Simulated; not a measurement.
**Run report: SnH6O, molecular dynamics (part 1 of 3)**

The run: molecular dynamics of SnH6O. Method and program: RKS BLYP/def2-SVP.

It belongs to a series of runs on one base structure; here: dynamics from the highest image of the converged band. Figures and captions count atoms from 1; the log counts them from 0 in places.

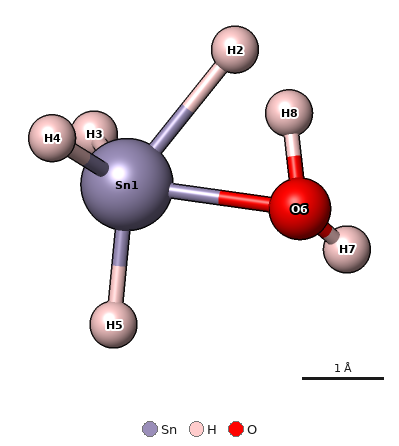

Figure 1. The structure as given in the input (ball-and-stick view, seen on its broad side; atoms are numbered from 1 in the order of the input). Sticks mark near contacts.

## Input file
```yaml
crystal:
  periodic: [false, false, false]
  atoms:
    - { symbol: Sn, position_ang: [-0.207072, 0.045825, -0.265354] }
    - { symbol: H, position_ang: [-0.361301, 0.733163, 1.771224] }
    - { symbol: H, position_ang: [1.323466, -0.633397, 0.191533] }
    - { symbol: H, position_ang: [-0.198076, 1.67582, -0.842219] }
    - { symbol: H, position_ang: [-0.861453, -0.988182, -1.516962] }
    - { symbol: O, position_ang: [-2.053444, -0.364033, 0.949829] }
    - { symbol: H, position_ang: [-2.271511, -1.298293, 1.167387] }
    - { symbol: H, position_ang: [-1.267309, 0.199398, 1.690461] }
basis:
  gaussian: { orbitals: def2-SVP }
hamiltonian:
  xc: blyp
md:
  timestep: 0.5
  n_steps: 200
  ensemble: nve
  temperature: 100.0
  initial_velocities: maxwell_boltzmann
  seed: 5394
```

Run on 1 thread of Arm Neoverse V1, 24 GiB of memory available, shared host.

Launched with:
```bash
dft run input.yaml --threads 1 --pin off --max-ram 2048MiB --backend cpu --events-out ev --progress --plain --runs-dir out
```

## The program's output
```
Engine: dft, aarch64-unknown-linux-gnu
Functional definition: BLYP
  parameter beta = 0.0042
  parameter a = 0.04918
  parameter b = 0.132
  parameter c = 0.2533
  parameter d = 0.349
  exchange = b88_x(beta = beta)
  correlation = lyp_c(a = a, b = b, c = c, d = d)
782 factors; their error is unknown
mean field evaluation 1: about -7963.5953 eV, gradient 5.6e1 eV
mean field evaluation 2: about -7903.8123 eV, gradient 1.6e2 eV
mean field evaluation 4: about -7969.4120 eV, gradient 7.4e0 eV
mean field evaluation 8: about -7969.5831 eV, gradient 1.1e-1 eV
mean field evaluation 16: about -7969.5700 eV, gradient 4.2e-5 eV
mean field -7969.56999890 eV, -292.8762954909 hartree, gradient 4.2e-5 eV, S^2 0.000000; 0 other end points of the search recorded, 0 dependent functions left out
the calculation of the forces begins
reference -7969.57034236 eV, -292.8763081131 hartree; 18, 18 occupied and 52, 52 virtual orbitals, 782 factors
md step     0: t =     0.00 fs  T =   100.0 K  F+E_penalty+E_count = -7969.56999890 eV  E_kin = 0.077556 eV  conserved = -7969.49244290 eV  (25 SCF iters)
these checks for a lower state are left out or cut short: starts, cluster_reference, orbital_swaps, neighbouring_geometries, increment
782 factors; their error is unknown
mean field -7969.56940517 eV, -292.8762736718 hartree, gradient 6.8e-6 eV, S^2 0.000000; 0 other end points of the search recorded, 0 dependent functions left out
the calculation of the forces begins
reference -7969.56974893 eV, -292.8762863048 hartree; 18, 18 occupied and 52, 52 virtual orbitals, 782 factors
md step     1: t =     0.50 fs  T =    99.3 K  F+E_penalty+E_count = -7969.56940517 eV  E_kin = 0.076975 eV  conserved = -7969.49243062 eV  (28 SCF iters)
[... from here on the SCF iterations and repeated set-up lines of each step are left out, up to the last step ...]
md step     2: t =     1.00 fs  T =    97.2 K  F+E_penalty+E_count = -7969.56779929 eV  E_kin = 0.075402 eV  conserved = -7969.49239706 eV  (28 SCF iters)
md step     3: t =     1.50 fs  T =    94.6 K  F+E_penalty+E_count = -7969.56572025 eV  E_kin = 0.073367 eV  conserved = -7969.49235351 eV  (28 SCF iters)
md step     4: t =     2.00 fs  T =    92.3 K  F+E_penalty+E_count = -7969.56387383 eV  E_kin = 0.071562 eV  conserved = -7969.49231186 eV  (28 SCF iters)
md step     5: t =     2.50 fs  T =    91.1 K  F+E_penalty+E_count = -7969.56294608 eV  E_kin = 0.070665 eV  conserved = -7969.49228089 eV  (28 SCF iters)
md step     6: t =     3.00 fs  T =    91.8 K  F+E_penalty+E_count = -7969.56346488 eV  E_kin = 0.071201 eV  conserved = -7969.49226394 eV  (28 SCF iters)
md step     7: t =     3.50 fs  T =    94.8 K  F+E_penalty+E_count = -7969.56574742 eV  E_kin = 0.073489 eV  conserved = -7969.49225846 eV  (28 SCF iters)
md step     8: t =     4.00 fs  T =   100.2 K  F+E_penalty+E_count = -7969.56994147 eV  E_kin = 0.077685 eV  conserved = -7969.49225676 eV  (28 SCF iters)
md step     9: t =     4.50 fs  T =   108.2 K  F+E_penalty+E_count = -7969.57614230 eV  E_kin = 0.083892 eV  conserved = -7969.49224991 eV  (27 SCF iters)
md step    10: t =     5.00 fs  T =   119.0 K  F+E_penalty+E_count = -7969.58453448 eV  E_kin = 0.092303 eV  conserved = -7969.49223115 eV  (27 SCF iters)
md step    11: t =     5.50 fs  T =   133.2 K  F+E_penalty+E_count = -7969.59549456 eV  E_kin = 0.103294 eV  conserved = -7969.49220029 eV  (27 SCF iters)
md step    12: t =     6.00 fs  T =   151.4 K  F+E_penalty+E_count = -7969.60958969 eV  E_kin = 0.117424 eV  conserved = -7969.49216553 eV  (27 SCF iters)
md step    13: t =     6.50 fs  T =   174.5 K  F+E_penalty+E_count = -7969.62744741 eV  E_kin = 0.135307 eV  conserved = -7969.49214084 eV  (27 SCF iters)
md step    14: t =     7.00 fs  T =   202.9 K  F+E_penalty+E_count = -7969.64953803 eV  E_kin = 0.157399 eV  conserved = -7969.49213916 eV  (27 SCF iters)
md step    15: t =     7.50 fs  T =   237.0 K  F+E_penalty+E_count = -7969.67597305 eV  E_kin = 0.183807 eV  conserved = -7969.49216595 eV  (27 SCF iters)
md step    16: t =     8.00 fs  T =   276.2 K  F+E_penalty+E_count = -7969.70642591 eV  E_kin = 0.214211 eV  conserved = -7969.49221484 eV  (27 SCF iters)
md step    17: t =     8.50 fs  T =   319.7 K  F+E_penalty+E_count = -7969.74022595 eV  E_kin = 0.247954 eV  conserved = -7969.49227166 eV  (27 SCF iters)
md step    18: t =     9.00 fs  T =   366.5 K  F+E_penalty+E_count = -7969.77657474 eV  E_kin = 0.284254 eV  conserved = -7969.49232118 eV  (25 SCF iters)
md step    19: t =     9.50 fs  T =   415.7 K  F+E_penalty+E_count = -7969.81477802 eV  E_kin = 0.322423 eV  conserved = -7969.49235459 eV  (25 SCF iters)
md step    20: t =    10.00 fs  T =   466.8 K  F+E_penalty+E_count = -7969.85438935 eV  E_kin = 0.362019 eV  conserved = -7969.49237060 eV  (25 SCF iters)
md step    21: t =    10.50 fs  T =   519.4 K  F+E_penalty+E_count = -7969.89522879 eV  E_kin = 0.402854 eV  conserved = -7969.49237507 eV  (26 SCF iters)
md step    22: t =    11.00 fs  T =   573.7 K  F+E_penalty+E_count = -7969.93729430 eV  E_kin = 0.444918 eV  conserved = -7969.49237659 eV  (26 SCF iters)
md step    23: t =    11.50 fs  T =   629.5 K  F+E_penalty+E_count = -7969.98062480 eV  E_kin = 0.488242 eV  conserved = -7969.49238308 eV  (25 SCF iters)
md step    24: t =    12.00 fs  T =   687.0 K  F+E_penalty+E_count = -7970.02517188 eV  E_kin = 0.532773 eV  conserved = -7969.49239925 eV  (26 SCF iters)
md step    25: t =    12.50 fs  T =   745.7 K  F+E_penalty+E_count = -7970.07072338 eV  E_kin = 0.578298 eV  conserved = -7969.49242538 eV  (26 SCF iters)
md step    26: t =    13.00 fs  T =   805.2 K  F+E_penalty+E_count = -7970.11690050 eV  E_kin = 0.624444 eV  conserved = -7969.49245699 eV  (26 SCF iters)
md step    27: t =    13.50 fs  T =   864.8 K  F+E_penalty+E_count = -7970.16322794 eV  E_kin = 0.670741 eV  conserved = -7969.49248674 eV  (27 SCF iters)
md step    28: t =    14.00 fs  T =   924.2 K  F+E_penalty+E_count = -7970.20924935 eV  E_kin = 0.716742 eV  conserved = -7969.49250777 eV  (28 SCF iters)
md step    29: t =    14.50 fs  T =   982.7 K  F+E_penalty+E_count = -7970.25463824 eV  E_kin = 0.762122 eV  conserved = -7969.49251633 eV  (28 SCF iters)
md step    30: t =    15.00 fs  T =  1040.2 K  F+E_penalty+E_count = -7970.29924968 eV  E_kin = 0.806734 eV  conserved = -7969.49251580 eV  (27 SCF iters)
md step    31: t =    15.50 fs  T =  1096.7 K  F+E_penalty+E_count = -7970.34306700 eV  E_kin = 0.850551 eV  conserved = -7969.49251584 eV  (28 SCF iters)
md step    32: t =    16.00 fs  T =  1152.1 K  F+E_penalty+E_count = -7970.38605041 eV  E_kin = 0.893522 eV  conserved = -7969.49252860 eV  (27 SCF iters)
md step    33: t =    16.50 fs  T =  1206.1 K  F+E_penalty+E_count = -7970.42795553 eV  E_kin = 0.935394 eV  conserved = -7969.49256105 eV  (26 SCF iters)
md step    34: t =    17.00 fs  T =  1258.0 K  F+E_penalty+E_count = -7970.46823411 eV  E_kin = 0.975625 eV  conserved = -7969.49260945 eV  (26 SCF iters)
md step    35: t =    17.50 fs  T =  1306.7 K  F+E_penalty+E_count = -7970.50609529 eV  E_kin = 1.013435 eV  conserved = -7969.49266037 eV  (26 SCF iters)
md step    36: t =    18.00 fs  T =  1351.3 K  F+E_penalty+E_count = -7970.54071277 eV  E_kin = 1.048015 eV  conserved = -7969.49269739 eV  (27 SCF iters)
md step    37: t =    18.50 fs  T =  1391.0 K  F+E_penalty+E_count = -7970.57147934 eV  E_kin = 1.078771 eV  conserved = -7969.49270868 eV  (25 SCF iters)
md step    38: t =    19.00 fs  T =  1425.4 K  F+E_penalty+E_count = -7970.59819055 eV  E_kin = 1.105498 eV  conserved = -7969.49269212 eV  (27 SCF iters)
md step    39: t =    19.50 fs  T =  1455.0 K  F+E_penalty+E_count = -7970.62108047 eV  E_kin = 1.128425 eV  conserved = -7969.49265510 eV  (27 SCF iters)
md step    40: t =    20.00 fs  T =  1480.3 K  F+E_penalty+E_count = -7970.64070821 eV  E_kin = 1.148098 eV  conserved = -7969.49261067 eV  (28 SCF iters)
md step    41: t =    20.50 fs  T =  1502.4 K  F+E_penalty+E_count = -7970.65775057 eV  E_kin = 1.165177 eV  conserved = -7969.49257325 eV  (26 SCF iters)
md step    42: t =    21.00 fs  T =  1521.8 K  F+E_penalty+E_count = -7970.67277762 eV  E_kin = 1.180225 eV  conserved = -7969.49255289 eV  (26 SCF iters)
md step    43: t =    21.50 fs  T =  1538.9 K  F+E_penalty+E_count = -7970.68609610 eV  E_kin = 1.193545 eV  conserved = -7969.49255126 eV  (25 SCF iters)
md step    44: t =    22.00 fs  T =  1553.9 K  F+E_penalty+E_count = -7970.69771975 eV  E_kin = 1.205158 eV  conserved = -7969.49256185 eV  (26 SCF iters)
md step    45: t =    22.50 fs  T =  1566.5 K  F+E_penalty+E_count = -7970.70746933 eV  E_kin = 1.214896 eV  conserved = -7969.49257340 eV  (26 SCF iters)
md step    46: t =    23.00 fs  T =  1576.4 K  F+E_penalty+E_count = -7970.71515195 eV  E_kin = 1.222578 eV  conserved = -7969.49257393 eV  (26 SCF iters)
md step    47: t =    23.50 fs  T =  1583.6 K  F+E_penalty+E_count = -7970.72074737 eV  E_kin = 1.228191 eV  conserved = -7969.49255669 eV  (26 SCF iters)
md step    48: t =    24.00 fs  T =  1588.5 K  F+E_penalty+E_count = -7970.72451389 eV  E_kin = 1.231990 eV  conserved = -7969.49252390 eV  (26 SCF iters)
md step    49: t =    24.50 fs  T =  1591.7 K  F+E_penalty+E_count = -7970.72694994 eV  E_kin = 1.234462 eV  conserved = -7969.49248762 eV  (27 SCF iters)
md step    50: t =    25.00 fs  T =  1593.9 K  F+E_penalty+E_count = -7970.72860318 eV  E_kin = 1.236138 eV  conserved = -7969.49246530 eV  (27 SCF iters)
md step    51: t =    25.50 fs  T =  1595.4 K  F+E_penalty+E_count = -7970.72980891 eV  E_kin = 1.237341 eV  conserved = -7969.49246828 eV  (25 SCF iters)
md step    52: t =    26.00 fs  T =  1596.3 K  F+E_penalty+E_count = -7970.73051296 eV  E_kin = 1.238017 eV  conserved = -7969.49249598 eV  (25 SCF iters)
md step    53: t =    26.50 fs  T =  1595.9 K  F+E_penalty+E_count = -7970.73028026 eV  E_kin = 1.237744 eV  conserved = -7969.49253599 eV  (25 SCF iters)
md step    54: t =    27.00 fs  T =  1593.6 K  F+E_penalty+E_count = -7970.72848303 eV  E_kin = 1.235912 eV  conserved = -7969.49257152 eV  (26 SCF iters)
md step    55: t =    27.50 fs  T =  1588.5 K  F+E_penalty+E_count = -7970.72456613 eV  E_kin = 1.231978 eV  conserved = -7969.49258806 eV  (25 SCF iters)
md step    56: t =    28.00 fs  T =  1580.4 K  F+E_penalty+E_count = -7970.71826673 eV  E_kin = 1.225685 eV  conserved = -7969.49258137 eV  (25 SCF iters)
md step    57: t =    28.50 fs  T =  1569.4 K  F+E_penalty+E_count = -7970.70968429 eV  E_kin = 1.217127 eV  conserved = -7969.49255694 eV  (26 SCF iters)
md step    58: t =    29.00 fs  T =  1555.9 K  F+E_penalty+E_count = -7970.69919939 eV  E_kin = 1.206674 eV  conserved = -7969.49252507 eV  (25 SCF iters)
md step    59: t =    29.50 fs  T =  1540.6 K  F+E_penalty+E_count = -7970.68731447 eV  E_kin = 1.194819 eV  conserved = -7969.49249524 eV  (26 SCF iters)
md step    60: t =    30.00 fs  T =  1524.1 K  F+E_penalty+E_count = -7970.67450160 eV  E_kin = 1.182029 eV  conserved = -7969.49247263 eV  (26 SCF iters)
md step    61: t =    30.50 fs  T =  1506.9 K  F+E_penalty+E_count = -7970.66111234 eV  E_kin = 1.168653 eV  conserved = -7969.49245913 eV  (26 SCF iters)
md step    62: t =    31.00 fs  T =  1489.1 K  F+E_penalty+E_count = -7970.64735275 eV  E_kin = 1.154900 eV  conserved = -7969.49245232 eV  (27 SCF iters)
md step    63: t =    31.50 fs  T =  1471.0 K  F+E_penalty+E_count = -7970.63332746 eV  E_kin = 1.140882 eV  conserved = -7969.49244532 eV  (28 SCF iters)
md step    64: t =    32.00 fs  T =  1452.8 K  F+E_penalty+E_count = -7970.61914201 eV  E_kin = 1.126711 eV  conserved = -7969.49243134 eV  (25 SCF iters)
md step    65: t =    32.50 fs  T =  1434.6 K  F+E_penalty+E_count = -7970.60500201 eV  E_kin = 1.112594 eV  conserved = -7969.49240810 eV  (25 SCF iters)
md step    66: t =    33.00 fs  T =  1416.9 K  F+E_penalty+E_count = -7970.59125146 eV  E_kin = 1.098873 eV  conserved = -7969.49237837 eV  (24 SCF iters)
md step    67: t =    33.50 fs  T =  1400.2 K  F+E_penalty+E_count = -7970.57832852 eV  E_kin = 1.085978 eV  conserved = -7969.49235089 eV  (25 SCF iters)
md step    68: t =    34.00 fs  T =  1385.2 K  F+E_penalty+E_count = -7970.56663810 eV  E_kin = 1.074302 eV  conserved = -7969.49233610 eV  (25 SCF iters)
md step    69: t =    34.50 fs  T =  1372.0 K  F+E_penalty+E_count = -7970.55639491 eV  E_kin = 1.064053 eV  conserved = -7969.49234158 eV  (25 SCF iters)
md step    70: t =    35.00 fs  T =  1360.5 K  F+E_penalty+E_count = -7970.54751414 eV  E_kin = 1.055147 eV  conserved = -7969.49236681 eV  (25 SCF iters)
md step    71: t =    35.50 fs  T =  1350.3 K  F+E_penalty+E_count = -7970.53962161 eV  E_kin = 1.047219 eV  conserved = -7969.49240252 eV  (25 SCF iters)
md step    72: t =    36.00 fs  T =  1340.7 K  F+E_penalty+E_count = -7970.53219625 eV  E_kin = 1.039762 eV  conserved = -7969.49243446 eV  (25 SCF iters)
md step    73: t =    36.50 fs  T =  1331.1 K  F+E_penalty+E_count = -7970.52478564 eV  E_kin = 1.032335 eV  conserved = -7969.49245020 eV  (25 SCF iters)
md step    74: t =    37.00 fs  T =  1321.3 K  F+E_penalty+E_count = -7970.51719473 eV  E_kin = 1.024751 eV  conserved = -7969.49244385 eV  (25 SCF iters)
md step    75: t =    37.50 fs  T =  1311.5 K  F+E_penalty+E_count = -7970.50956914 eV  E_kin = 1.017151 eV  conserved = -7969.49241831 eV  (26 SCF iters)
md step    76: t =    38.00 fs  T =  1302.2 K  F+E_penalty+E_count = -7970.50234611 eV  E_kin = 1.009963 eV  conserved = -7969.49238286 eV  (25 SCF iters)
md step    77: t =    38.50 fs  T =  1294.2 K  F+E_penalty+E_count = -7970.49610714 eV  E_kin = 1.003758 eV  conserved = -7969.49234904 eV  (25 SCF iters)
md step    78: t =    39.00 fs  T =  1288.2 K  F+E_penalty+E_count = -7970.49139453 eV  E_kin = 0.999067 eV  conserved = -7969.49232713 eV  (26 SCF iters)
md step    79: t =    39.50 fs  T =  1284.5 K  F+E_penalty+E_count = -7970.48855025 eV  E_kin = 0.996227 eV  conserved = -7969.49232291 eV  (25 SCF iters)
md step    80: t =    40.00 fs  T =  1283.3 K  F+E_penalty+E_count = -7970.48762673 eV  E_kin = 0.995291 eV  conserved = -7969.49233557 eV  (25 SCF iters)
md step    81: t =    40.50 fs  T =  1284.3 K  F+E_penalty+E_count = -7970.48840252 eV  E_kin = 0.996045 eV  conserved = -7969.49235721 eV  (25 SCF iters)
md step    82: t =    41.00 fs  T =  1287.0 K  F+E_penalty+E_count = -7970.49050559 eV  E_kin = 0.998129 eV  conserved = -7969.49237629 eV  (25 SCF iters)
md step    83: t =    41.50 fs  T =  1291.0 K  F+E_penalty+E_count = -7970.49360201 eV  E_kin = 1.001221 eV  conserved = -7969.49238143 eV  (25 SCF iters)
md step    84: t =    42.00 fs  T =  1296.1 K  F+E_penalty+E_count = -7970.49757385 eV  E_kin = 1.005205 eV  conserved = -7969.49236855 eV  (25 SCF iters)
md step    85: t =    42.50 fs  T =  1302.6 K  F+E_penalty+E_count = -7970.50258299 eV  E_kin = 1.010238 eV  conserved = -7969.49234495 eV  (24 SCF iters)
md step    86: t =    43.00 fs  T =  1310.8 K  F+E_penalty+E_count = -7970.50895949 eV  E_kin = 1.016633 eV  conserved = -7969.49232699 eV  (25 SCF iters)
md step    87: t =    43.50 fs  T =  1321.1 K  F+E_penalty+E_count = -7970.51695239 eV  E_kin = 1.024621 eV  conserved = -7969.49233106 eV  (27 SCF iters)
md step    88: t =    44.00 fs  T =  1333.4 K  F+E_penalty+E_count = -7970.52648008 eV  E_kin = 1.034117 eV  conserved = -7969.49236329 eV  (26 SCF iters)
md step    89: t =    44.50 fs  T =  1346.9 K  F+E_penalty+E_count = -7970.53703471 eV  E_kin = 1.044619 eV  conserved = -7969.49241532 eV  (26 SCF iters)
```

The BLYP/def2-SVP dynamics run behind this (8 atoms in its input) took 5.2 min (wall time) on one thread of Arm Neoverse V1. The machine was shared with other jobs. The program was a development build.
